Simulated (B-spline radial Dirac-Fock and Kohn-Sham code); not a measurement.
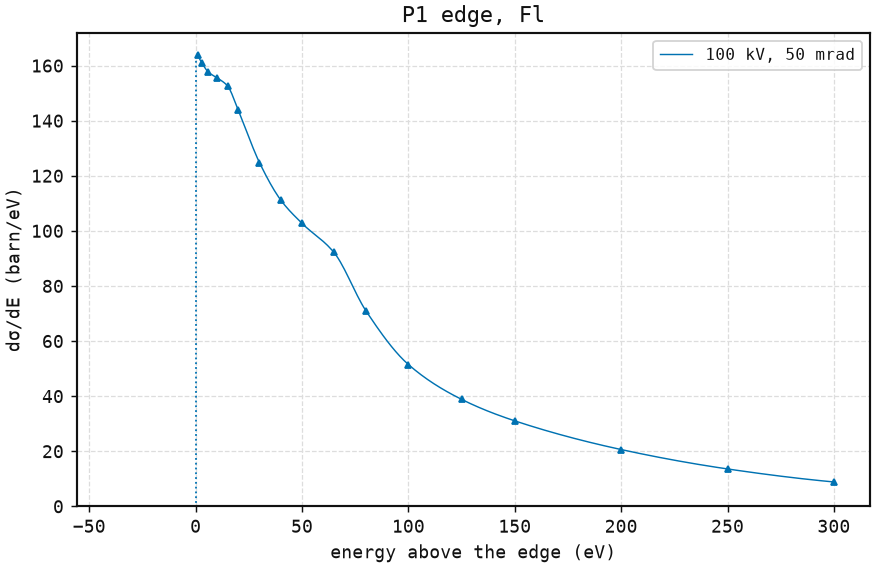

Energy-differential cross section of an inner-shell edge in electron energy loss, for the beam voltage and collection angle in the key. The figure is for the flerovium atom, P1 (6s) edge at 169.7 eV (a computed orbital energy). Computed with a B-spline radial code: the first Born approximation on oscillator strengths in a Dirac–Hartree–Slater potential with a Latter tail, continuum alone (no white lines or fine structure).

What shape has the edge at 100 kV, 50 mrad?

Answer. A saw-tooth edge that is largest at threshold.

What partial cross section goes with a 100 eV window at 100 kV, 50 mrad?

Answer. 10600 barn.
